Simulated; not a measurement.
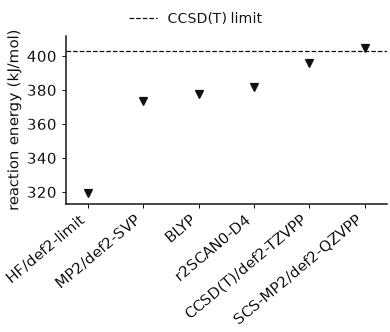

Electronic reaction energy of SiNH₅ (N[SiH3]) → H ([H]) [doublet] + SiNH₄ (N[SiH2]) [doublet] (SMILES in brackets) at several levels (functionals in def2-TZVPP unless a basis is named), isolated molecules at PBE0-D4 triple-zeta geometries, minima by their frequencies, no zero-point or thermal terms. The line is frozen-core CCSD(T) at the basis limit (MP2 extrapolated from triple and quadruple zeta, plus CCSD(T) less MP2 in a smaller set). No dispersion term is added to BLYP. The distance of MP2/def2-SVP, CCSD(T)/def2-TZVPP and SCS-MP2/def2-QZVPP to the limit includes basis error. The limit lies 6.9 kJ/mol from CCSD(T)/def2-TZVPP, so the line itself is uncertain by a part of that.

> What range do the values span, the line included?

From 319.7 kJ/mol (HF/def2-limit) to 404.9 kJ/mol (SCS-MP2/def2-QZVPP).

> Which level comes closest to the line (CCSD(T) limit), and which misses most?

Closest SCS-MP2/def2-QZVPP (404.9 kJ/mol), against 402.9 kJ/mol; farthest HF/def2-limit (319.7 kJ/mol).
